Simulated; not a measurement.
# ZnH₂SCl₂: molecular dynamics (part 1 of 3)

- system: ZnH₂SCl₂
- method: RKS PBE-D4/def2-SVP

It belongs to a series of runs on one base structure; here: dynamics from the highest image of the converged band. Figures and captions count atoms from 1; the log counts them from 0 in places.

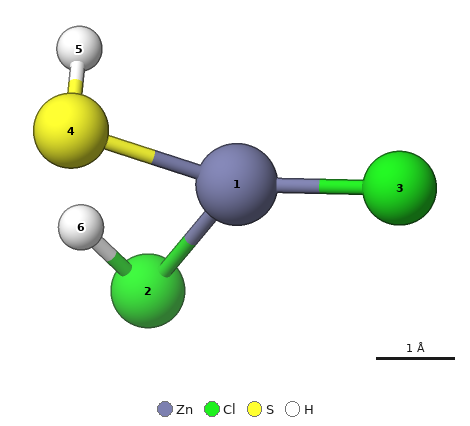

Figure 1. The starting structure (ball-and-stick view, seen at a tilt; atoms are numbered from 1 in the order of the input). Sticks mark near contacts.

**Summary**

```json
{"quantity": "outcome", "value": "finished"}
{"quantity": "mean temperature over the second half", "value": "522 K"}
{"quantity": "trajectory", "value": "200 steps, 100 fs"}
{"quantity": "ensemble", "value": "nve"}
{"quantity": "temperature in the input", "value": "300.0 K"}
{"quantity": "time step", "value": "0.5 fs"}
{"quantity": "potential energy (last step)", "value": "−84295.3530 eV"}
{"quantity": "mean-field energy (last step)", "value": "−84295.1867 eV"}
{"quantity": "largest force (length of the vector) (last step)", "value": "1.377 eV/Å"}
{"quantity": "hardware", "value": "2 threads of Arm Neoverse V1, 24 GiB of memory available, shared host"}
{"quantity": "wall time", "value": "5.8 min (CPU time 11 min)"}
{"quantity": "peak memory", "value": "0.14 GiB"}
```

**Remarks**

So short a trajectory is not equilibrated.

**Input**
```yaml
crystal:
  periodic: [false, false, false]
  atoms:
    - { symbol: Zn, position_ang: [-0.69003, 0.102205, -0.246957] }
    - { symbol: Cl, position_ang: [0.04656, -0.228916, 2.147052] }
    - { symbol: Cl, position_ang: [0.68541, 0.087539, -1.861731] }
    - { symbol: S, position_ang: [-2.774931, 0.268818, 0.703702] }
    - { symbol: H, position_ang: [-2.997288, -1.071549, 0.56635] }
    - { symbol: H, position_ang: [-1.36872, -0.030898, 1.947886] }
basis:
  gaussian: { orbitals: def2-SVP }
hamiltonian:
  xc: pbe
  dispersion: d4
md:
  timestep: 0.5
  n_steps: 200
  ensemble: nve
  temperature: 300.0
  initial_velocities: maxwell_boltzmann
  seed: 9507
```

Run as:
```bash
dft run input.yaml --threads 2 --pin off --max-ram 3072MiB --backend cpu --events-out ev --progress --plain --runs-dir out
```

**Log**
```
Engine: dft, aarch64-unknown-linux-gnu
Functional definition: PBE
  parameter kappa = 0.804
  parameter beta = 0.06672455060314922
  exchange = pbe_x(kappa = kappa, mu = beta*pi^2/3)
  correlation = pbe_c(beta = beta)
1069 factors; their error is unknown
mean field evaluation 1: about -84291.8026 eV, gradient 4.5e1 eV
mean field evaluation 2: about -84284.0185 eV, gradient 7.8e1 eV
mean field evaluation 4: about -84295.0386 eV, gradient 2.5e0 eV
mean field evaluation 8: about -84295.0559 eV, gradient 5.4e-2 eV
mean field evaluation 16: about -84294.9906 eV, gradient 2.9e-5 eV
mean field -84294.99062261 eV, -3097.7837681840 hartree, gradient 2.9e-5 eV, S^2 0.000000; 0 other end points of the search recorded, 0 dependent functions left out
the calculation of the forces begins
reference -84294.99066251 eV, -3097.7837696502 hartree; 41, 41 occupied and 54, 54 virtual orbitals, 1069 factors
md step     0: t =     0.00 fs  T =   300.0 K  F+E_penalty+E_count = -84295.16360506 eV  E_kin = 0.155112 eV  conserved = -84295.00849306 eV  (24 SCF iters)
these checks for a lower state are left out or cut short: starts, cluster_reference, orbital_swaps, neighbouring_geometries, increment
1069 factors; their error is unknown
mean field -84294.98964790 eV, -3097.7837323641 hartree, gradient 6.0e-5 eV, S^2 0.000000; 0 other end points of the search recorded, 0 dependent functions left out
the calculation of the forces begins
reference -84294.98968784 eV, -3097.7837338320 hartree; 41, 41 occupied and 54, 54 virtual orbitals, 1069 factors
md step     1: t =     0.50 fs  T =   298.2 K  F+E_penalty+E_count = -84295.16266348 eV  E_kin = 0.154164 eV  conserved = -84295.00849977 eV  (24 SCF iters)
[... from here on the SCF iterations and repeated set-up lines of each step are left out, up to the last step ...]
md step     2: t =     1.00 fs  T =   293.3 K  F+E_penalty+E_count = -84295.16015142 eV  E_kin = 0.151652 eV  conserved = -84295.00849969 eV  (25 SCF iters)
md step     3: t =     1.50 fs  T =   285.5 K  F+E_penalty+E_count = -84295.15611152 eV  E_kin = 0.147620 eV  conserved = -84295.00849160 eV  (24 SCF iters)
md step     4: t =     2.00 fs  T =   275.1 K  F+E_penalty+E_count = -84295.15071054 eV  E_kin = 0.142236 eV  conserved = -84295.00847499 eV  (25 SCF iters)
md step     5: t =     2.50 fs  T =   262.6 K  F+E_penalty+E_count = -84295.14424674 eV  E_kin = 0.135796 eV  conserved = -84295.00845031 eV  (24 SCF iters)
md step     6: t =     3.00 fs  T =   249.0 K  F+E_penalty+E_count = -84295.13713882 eV  E_kin = 0.128719 eV  conserved = -84295.00841977 eV  (24 SCF iters)
md step     7: t =     3.50 fs  T =   235.0 K  F+E_penalty+E_count = -84295.12988887 eV  E_kin = 0.121501 eV  conserved = -84295.00838741 eV  (25 SCF iters)
md step     8: t =     4.00 fs  T =   221.8 K  F+E_penalty+E_count = -84295.12301901 eV  E_kin = 0.114661 eV  conserved = -84295.00835834 eV  (25 SCF iters)
md step     9: t =     4.50 fs  T =   210.1 K  F+E_penalty+E_count = -84295.11699059 eV  E_kin = 0.108652 eV  conserved = -84295.00833840 eV  (25 SCF iters)
md step    10: t =     5.00 fs  T =   200.7 K  F+E_penalty+E_count = -84295.11212045 eV  E_kin = 0.103789 eV  conserved = -84295.00833149 eV  (25 SCF iters)
md step    11: t =     5.50 fs  T =   193.8 K  F+E_penalty+E_count = -84295.10852075 eV  E_kin = 0.100182 eV  conserved = -84295.00833893 eV  (25 SCF iters)
md step    12: t =     6.00 fs  T =   189.0 K  F+E_penalty+E_count = -84295.10607928 eV  E_kin = 0.097720 eV  conserved = -84295.00835886 eV  (24 SCF iters)
md step    13: t =     6.50 fs  T =   185.9 K  F+E_penalty+E_count = -84295.10448908 eV  E_kin = 0.096103 eV  conserved = -84295.00838643 eV  (24 SCF iters)
md step    14: t =     7.00 fs  T =   183.6 K  F+E_penalty+E_count = -84295.10332028 eV  E_kin = 0.094905 eV  conserved = -84295.00841563 eV  (24 SCF iters)
md step    15: t =     7.50 fs  T =   181.2 K  F+E_penalty+E_count = -84295.10211206 eV  E_kin = 0.093671 eV  conserved = -84295.00844069 eV  (25 SCF iters)
md step    16: t =     8.00 fs  T =   177.9 K  F+E_penalty+E_count = -84295.10046095 eV  E_kin = 0.092003 eV  conserved = -84295.00845753 eV  (24 SCF iters)
md step    17: t =     8.50 fs  T =   173.3 K  F+E_penalty+E_count = -84295.09808472 eV  E_kin = 0.089620 eV  conserved = -84295.00846430 eV  (24 SCF iters)
md step    18: t =     9.00 fs  T =   167.1 K  F+E_penalty+E_count = -84295.09485289 eV  E_kin = 0.086392 eV  conserved = -84295.00846128 eV  (24 SCF iters)
md step    19: t =     9.50 fs  T =   159.2 K  F+E_penalty+E_count = -84295.09078535 eV  E_kin = 0.082335 eV  conserved = -84295.00845020 eV  (25 SCF iters)
md step    20: t =    10.00 fs  T =   150.1 K  F+E_penalty+E_count = -84295.08602821 eV  E_kin = 0.077595 eV  conserved = -84295.00843347 eV  (24 SCF iters)
md step    21: t =    10.50 fs  T =   140.0 K  F+E_penalty+E_count = -84295.08081854 eV  E_kin = 0.072405 eV  conserved = -84295.00841360 eV  (24 SCF iters)
md step    22: t =    11.00 fs  T =   129.7 K  F+E_penalty+E_count = -84295.07544700 eV  E_kin = 0.067055 eV  conserved = -84295.00839238 eV  (24 SCF iters)
md step    23: t =    11.50 fs  T =   119.6 K  F+E_penalty+E_count = -84295.07022695 eV  E_kin = 0.061855 eV  conserved = -84295.00837201 eV  (24 SCF iters)
md step    24: t =    12.00 fs  T =   110.5 K  F+E_penalty+E_count = -84295.06546756 eV  E_kin = 0.057114 eV  conserved = -84295.00835332 eV  (25 SCF iters)
md step    25: t =    12.50 fs  T =   102.7 K  F+E_penalty+E_count = -84295.06145627 eV  E_kin = 0.053119 eV  conserved = -84295.00833707 eV  (25 SCF iters)
md step    26: t =    13.00 fs  T =    96.9 K  F+E_penalty+E_count = -84295.05844435 eV  E_kin = 0.050120 eV  conserved = -84295.00832415 eV  (25 SCF iters)
md step    27: t =    13.50 fs  T =    93.5 K  F+E_penalty+E_count = -84295.05663379 eV  E_kin = 0.048319 eV  conserved = -84295.00831518 eV  (25 SCF iters)
md step    28: t =    14.00 fs  T =    92.6 K  F+E_penalty+E_count = -84295.05616556 eV  E_kin = 0.047855 eV  conserved = -84295.00831083 eV  (25 SCF iters)
md step    29: t =    14.50 fs  T =    94.4 K  F+E_penalty+E_count = -84295.05710815 eV  E_kin = 0.048797 eV  conserved = -84295.00831163 eV  (26 SCF iters)
md step    30: t =    15.00 fs  T =    98.9 K  F+E_penalty+E_count = -84295.05944855 eV  E_kin = 0.051131 eV  conserved = -84295.00831783 eV  (25 SCF iters)
md step    31: t =    15.50 fs  T =   105.9 K  F+E_penalty+E_count = -84295.06308829 eV  E_kin = 0.054759 eV  conserved = -84295.00832922 eV  (25 SCF iters)
md step    32: t =    16.00 fs  T =   115.1 K  F+E_penalty+E_count = -84295.06784674 eV  E_kin = 0.059502 eV  conserved = -84295.00834498 eV  (25 SCF iters)
md step    33: t =    16.50 fs  T =   125.9 K  F+E_penalty+E_count = -84295.07347338 eV  E_kin = 0.065110 eV  conserved = -84295.00836384 eV  (25 SCF iters)
md step    34: t =    17.00 fs  T =   137.9 K  F+E_penalty+E_count = -84295.07966807 eV  E_kin = 0.071284 eV  conserved = -84295.00838416 eV  (25 SCF iters)
md step    35: t =    17.50 fs  T =   150.3 K  F+E_penalty+E_count = -84295.08610714 eV  E_kin = 0.077703 eV  conserved = -84295.00840416 eV  (25 SCF iters)
md step    36: t =    18.00 fs  T =   162.6 K  F+E_penalty+E_count = -84295.09247180 eV  E_kin = 0.084049 eV  conserved = -84295.00842243 eV  (24 SCF iters)
md step    37: t =    18.50 fs  T =   174.1 K  F+E_penalty+E_count = -84295.09847331 eV  E_kin = 0.090036 eV  conserved = -84295.00843724 eV  (25 SCF iters)
md step    38: t =    19.00 fs  T =   184.6 K  F+E_penalty+E_count = -84295.10387470 eV  E_kin = 0.095427 eV  conserved = -84295.00844797 eV  (25 SCF iters)
md step    39: t =    19.50 fs  T =   193.5 K  F+E_penalty+E_count = -84295.10850271 eV  E_kin = 0.100048 eV  conserved = -84295.00845440 eV  (25 SCF iters)
md step    40: t =    20.00 fs  T =   200.7 K  F+E_penalty+E_count = -84295.11225206 eV  E_kin = 0.103795 eV  conserved = -84295.00845685 eV  (25 SCF iters)
md step    41: t =    20.50 fs  T =   206.2 K  F+E_penalty+E_count = -84295.11508144 eV  E_kin = 0.106626 eV  conserved = -84295.00845580 eV  (24 SCF iters)
md step    42: t =    21.00 fs  T =   209.9 K  F+E_penalty+E_count = -84295.11700428 eV  E_kin = 0.108552 eV  conserved = -84295.00845221 eV  (24 SCF iters)
md step    43: t =    21.50 fs  T =   212.0 K  F+E_penalty+E_count = -84295.11807483 eV  E_kin = 0.109628 eV  conserved = -84295.00844685 eV  (24 SCF iters)
md step    44: t =    22.00 fs  T =   212.6 K  F+E_penalty+E_count = -84295.11837422 eV  E_kin = 0.109934 eV  conserved = -84295.00844064 eV  (25 SCF iters)
md step    45: t =    22.50 fs  T =   211.9 K  F+E_penalty+E_count = -84295.11799691 eV  E_kin = 0.109563 eV  conserved = -84295.00843420 eV  (25 SCF iters)
md step    46: t =    23.00 fs  T =   210.1 K  F+E_penalty+E_count = -84295.11704076 eV  E_kin = 0.108613 eV  conserved = -84295.00842801 eV  (24 SCF iters)
md step    47: t =    23.50 fs  T =   207.3 K  F+E_penalty+E_count = -84295.11560081 eV  E_kin = 0.107179 eV  conserved = -84295.00842212 eV  (25 SCF iters)
md step    48: t =    24.00 fs  T =   203.8 K  F+E_penalty+E_count = -84295.11376783 eV  E_kin = 0.105351 eV  conserved = -84295.00841639 eV  (24 SCF iters)
md step    49: t =    24.50 fs  T =   199.6 K  F+E_penalty+E_count = -84295.11163024 eV  E_kin = 0.103220 eV  conserved = -84295.00841056 eV  (25 SCF iters)
md step    50: t =    25.00 fs  T =   195.1 K  F+E_penalty+E_count = -84295.10927801 eV  E_kin = 0.100874 eV  conserved = -84295.00840441 eV  (24 SCF iters)
md step    51: t =    25.50 fs  T =   190.3 K  F+E_penalty+E_count = -84295.10680639 eV  E_kin = 0.098409 eV  conserved = -84295.00839782 eV  (25 SCF iters)
md step    52: t =    26.00 fs  T =   185.5 K  F+E_penalty+E_count = -84295.10431726 eV  E_kin = 0.095926 eV  conserved = -84295.00839086 eV  (24 SCF iters)
md step    53: t =    26.50 fs  T =   180.9 K  F+E_penalty+E_count = -84295.10191713 eV  E_kin = 0.093533 eV  conserved = -84295.00838389 eV  (24 SCF iters)
md step    54: t =    27.00 fs  T =   176.6 K  F+E_penalty+E_count = -84295.09971119 eV  E_kin = 0.091334 eV  conserved = -84295.00837762 eV  (24 SCF iters)
md step    55: t =    27.50 fs  T =   172.9 K  F+E_penalty+E_count = -84295.09779415 eV  E_kin = 0.089422 eV  conserved = -84295.00837261 eV  (24 SCF iters)
md step    56: t =    28.00 fs  T =   170.0 K  F+E_penalty+E_count = -84295.09624107 eV  E_kin = 0.087872 eV  conserved = -84295.00836934 eV  (25 SCF iters)
md step    57: t =    28.50 fs  T =   167.7 K  F+E_penalty+E_count = -84295.09509986 eV  E_kin = 0.086732 eV  conserved = -84295.00836799 eV  (24 SCF iters)
md step    58: t =    29.00 fs  T =   166.4 K  F+E_penalty+E_count = -84295.09438812 eV  E_kin = 0.086020 eV  conserved = -84295.00836853 eV  (24 SCF iters)
md step    59: t =    29.50 fs  T =   165.8 K  F+E_penalty+E_count = -84295.09409475 eV  E_kin = 0.085724 eV  conserved = -84295.00837051 eV  (24 SCF iters)
md step    60: t =    30.00 fs  T =   166.0 K  F+E_penalty+E_count = -84295.09418646 eV  E_kin = 0.085813 eV  conserved = -84295.00837342 eV  (25 SCF iters)
md step    61: t =    30.50 fs  T =   166.8 K  F+E_penalty+E_count = -84295.09461663 eV  E_kin = 0.086240 eV  conserved = -84295.00837660 eV  (25 SCF iters)
md step    62: t =    31.00 fs  T =   168.2 K  F+E_penalty+E_count = -84295.09533474 eV  E_kin = 0.086955 eV  conserved = -84295.00837958 eV  (24 SCF iters)
md step    63: t =    31.50 fs  T =   170.0 K  F+E_penalty+E_count = -84295.09629342 eV  E_kin = 0.087911 eV  conserved = -84295.00838216 eV  (25 SCF iters)
md step    64: t =    32.00 fs  T =   172.3 K  F+E_penalty+E_count = -84295.09745171 eV  E_kin = 0.089067 eV  conserved = -84295.00838452 eV  (25 SCF iters)
md step    65: t =    32.50 fs  T =   174.8 K  F+E_penalty+E_count = -84295.09877376 eV  E_kin = 0.090387 eV  conserved = -84295.00838690 eV  (24 SCF iters)
md step    66: t =    33.00 fs  T =   177.6 K  F+E_penalty+E_count = -84295.10022395 eV  E_kin = 0.091835 eV  conserved = -84295.00838933 eV  (24 SCF iters)
md step    67: t =    33.50 fs  T =   180.6 K  F+E_penalty+E_count = -84295.10176133 eV  E_kin = 0.093369 eV  conserved = -84295.00839248 eV  (25 SCF iters)
md step    68: t =    34.00 fs  T =   183.6 K  F+E_penalty+E_count = -84295.10333204 eV  E_kin = 0.094935 eV  conserved = -84295.00839667 eV  (25 SCF iters)
md step    69: t =    34.50 fs  T =   186.6 K  F+E_penalty+E_count = -84295.10486504 eV  E_kin = 0.096463 eV  conserved = -84295.00840197 eV  (25 SCF iters)
md step    70: t =    35.00 fs  T =   189.3 K  F+E_penalty+E_count = -84295.10627083 eV  E_kin = 0.097863 eV  conserved = -84295.00840816 eV  (24 SCF iters)
md step    71: t =    35.50 fs  T =   191.5 K  F+E_penalty+E_count = -84295.10744485 eV  E_kin = 0.099030 eV  conserved = -84295.00841481 eV  (25 SCF iters)
md step    72: t =    36.00 fs  T =   193.1 K  F+E_penalty+E_count = -84295.10827521 eV  E_kin = 0.099854 eV  conserved = -84295.00842136 eV  (25 SCF iters)
md step    73: t =    36.50 fs  T =   193.8 K  F+E_penalty+E_count = -84295.10865336 eV  E_kin = 0.100227 eV  conserved = -84295.00842666 eV  (25 SCF iters)
md step    74: t =    37.00 fs  T =   193.5 K  F+E_penalty+E_count = -84295.10848855 eV  E_kin = 0.100058 eV  conserved = -84295.00843006 eV  (25 SCF iters)
md step    75: t =    37.50 fs  T =   192.0 K  F+E_penalty+E_count = -84295.10772041 eV  E_kin = 0.099290 eV  conserved = -84295.00843081 eV  (25 SCF iters)
md step    76: t =    38.00 fs  T =   189.4 K  F+E_penalty+E_count = -84295.10633016 eV  E_kin = 0.097902 eV  conserved = -84295.00842839 eV  (25 SCF iters)
md step    77: t =    38.50 fs  T =   185.5 K  F+E_penalty+E_count = -84295.10434747 eV  E_kin = 0.095924 eV  conserved = -84295.00842321 eV  (24 SCF iters)
md step    78: t =    39.00 fs  T =   180.7 K  F+E_penalty+E_count = -84295.10184957 eV  E_kin = 0.093434 eV  conserved = -84295.00841558 eV  (25 SCF iters)
md step    79: t =    39.50 fs  T =   175.1 K  F+E_penalty+E_count = -84295.09895546 eV  E_kin = 0.090549 eV  conserved = -84295.00840610 eV  (24 SCF iters)
md step    80: t =    40.00 fs  T =   169.1 K  F+E_penalty+E_count = -84295.09581394 eV  E_kin = 0.087418 eV  conserved = -84295.00839557 eV  (24 SCF iters)
md step    81: t =    40.50 fs  T =   162.9 K  F+E_penalty+E_count = -84295.09258879 eV  E_kin = 0.084204 eV  conserved = -84295.00838509 eV  (24 SCF iters)
md step    82: t =    41.00 fs  T =   156.8 K  F+E_penalty+E_count = -84295.08944308 eV  E_kin = 0.081067 eV  conserved = -84295.00837563 eV  (26 SCF iters)
md step    83: t =    41.50 fs  T =   151.2 K  F+E_penalty+E_count = -84295.08652643 eV  E_kin = 0.078159 eV  conserved = -84295.00836753 eV  (26 SCF iters)
md step    84: t =    42.00 fs  T =   146.2 K  F+E_penalty+E_count = -84295.08396805 eV  E_kin = 0.075607 eV  conserved = -84295.00836090 eV  (26 SCF iters)
md step    85: t =    42.50 fs  T =   142.2 K  F+E_penalty+E_count = -84295.08187489 eV  E_kin = 0.073520 eV  conserved = -84295.00835536 eV  (26 SCF iters)
md step    86: t =    43.00 fs  T =   139.2 K  F+E_penalty+E_count = -84295.08033558 eV  E_kin = 0.071985 eV  conserved = -84295.00835060 eV  (25 SCF iters)
md step    87: t =    43.50 fs  T =   137.5 K  F+E_penalty+E_count = -84295.07942616 eV  E_kin = 0.071080 eV  conserved = -84295.00834624 eV  (26 SCF iters)
md step    88: t =    44.00 fs  T =   137.1 K  F+E_penalty+E_count = -84295.07921612 eV  E_kin = 0.070874 eV  conserved = -84295.00834206 eV  (26 SCF iters)
md step    89: t =    44.50 fs  T =   138.2 K  F+E_penalty+E_count = -84295.07977182 eV  E_kin = 0.071434 eV  conserved = -84295.00833812 eV  (26 SCF iters)
md step    90: t =    45.00 fs  T =   140.8 K  F+E_penalty+E_count = -84295.08115556 eV  E_kin = 0.072821 eV  conserved = -84295.00833485 eV  (26 SCF iters)
md step    91: t =    45.50 fs  T =   145.2 K  F+E_penalty+E_count = -84295.08341999 eV  E_kin = 0.075087 eV  conserved = -84295.00833280 eV  (25 SCF iters)
md step    92: t =    46.00 fs  T =   151.4 K  F+E_penalty+E_count = -84295.08659894 eV  E_kin = 0.078266 eV  conserved = -84295.00833255 eV  (25 SCF iters)
md step    93: t =    46.50 fs  T =   159.3 K  F+E_penalty+E_count = -84295.09069709 eV  E_kin = 0.082362 eV  conserved = -84295.00833506 eV  (25 SCF iters)
md step    94: t =    47.00 fs  T =   168.9 K  F+E_penalty+E_count = -84295.09567856 eV  E_kin = 0.087338 eV  conserved = -84295.00834066 eV  (25 SCF iters)
md step    95: t =    47.50 fs  T =   180.1 K  F+E_penalty+E_count = -84295.10145987 eV  E_kin = 0.093110 eV  conserved = -84295.00834960 eV  (25 SCF iters)
md step    96: t =    48.00 fs  T =   192.5 K  F+E_penalty+E_count = -84295.10790700 eV  E_kin = 0.099545 eV  conserved = -84295.00836207 eV  (25 SCF iters)
md step    97: t =    48.50 fs  T =   205.9 K  F+E_penalty+E_count = -84295.11483692 eV  E_kin = 0.106460 eV  conserved = -84295.00837682 eV  (25 SCF iters)
md step    98: t =    49.00 fs  T =   219.8 K  F+E_penalty+E_count = -84295.12202922 eV  E_kin = 0.113636 eV  conserved = -84295.00839322 eV  (25 SCF iters)
md step    99: t =    49.50 fs  T =   233.7 K  F+E_penalty+E_count = -84295.12924066 eV  E_kin = 0.120831 eV  conserved = -84295.00840989 eV  (25 SCF iters)
md step   100: t =    50.00 fs  T =   247.2 K  F+E_penalty+E_count = -84295.13622711 eV  E_kin = 0.127802 eV  conserved = -84295.00842552 eV  (25 SCF iters)
md step   101: t =    50.50 fs  T =   259.8 K  F+E_penalty+E_count = -84295.14276705 eV  E_kin = 0.134329 eV  conserved = -84295.00843779 eV  (24 SCF iters)
md step   102: t =    51.00 fs  T =   271.2 K  F+E_penalty+E_count = -84295.14868880 eV  E_kin = 0.140243 eV  conserved = -84295.00844539 eV  (25 SCF iters)
md step   103: t =    51.50 fs  T =   281.3 K  F+E_penalty+E_count = -84295.15389315 eV  E_kin = 0.145445 eV  conserved = -84295.00844771 eV  (25 SCF iters)
md step   104: t =    52.00 fs  T =   290.0 K  F+E_penalty+E_count = -84295.15836924 eV  E_kin = 0.149925 eV  conserved = -84295.00844395 eV  (25 SCF iters)
md step   105: t =    52.50 fs  T =   297.4 K  F+E_penalty+E_count = -84295.16220277 eV  E_kin = 0.153769 eV  conserved = -84295.00843409 eV  (25 SCF iters)
md step   106: t =    53.00 fs  T =   303.9 K  F+E_penalty+E_count = -84295.16557129 eV  E_kin = 0.157152 eV  conserved = -84295.00841946 eV  (25 SCF iters)
```
